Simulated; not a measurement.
# A look at 43CaO–43SiO₂–14Al₂O₃ (mol %) glass

A 43CaO–43SiO₂–14Al₂O₃ (mol %) glass at 2.90 g/cm³. 100 atoms were held at 4500 K as a melt, then quenched to 300 K at 20 K/ps, with the pair potential of Pedone and co-workers (2006). After that the atoms were relaxed with PBE in the fixed cell. At this density PBE finds a pressure of 2.5 GPa: the cell would rather grow. The frame is the periodic cell; solids at its faces reach over the edge.

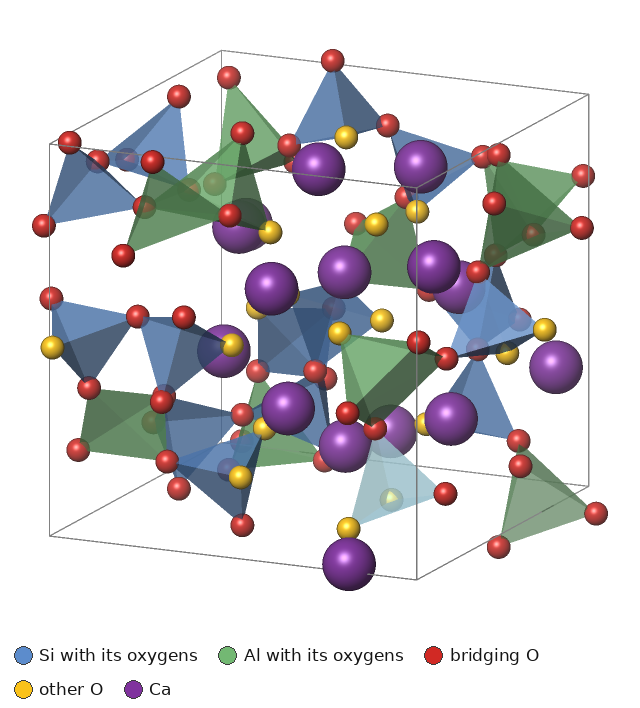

Each solid has a Si or Al atom inside and that atom's oxygens at its corners. 42 of the 60 oxygens (red) bridge: they belong to two or more such atoms. The other 18 (yellow) don't. Of the 45 pairs of neighbouring polyhedra, 44 share a corner and 1 an edge. From a yellow oxygen the nearest Ca is 2.3 Å away on average, from a red one 2.7 Å: Ca sits where the network is cut. Real glass of this kind has fewer aluminium atoms without exactly four oxygens; some of these come from the fast quench.

Unless a measurement is named, the values are calculated.

Run time: 1.8 min on 4 threads of Intel Xeon Platinum 8375C at 2.90GHz (Ice Lake), shared host (relaxation of atoms, PBE, Ca3Al2Si3O12, 100 atoms, k-mesh 1×1×1, cutoff 420 eV).
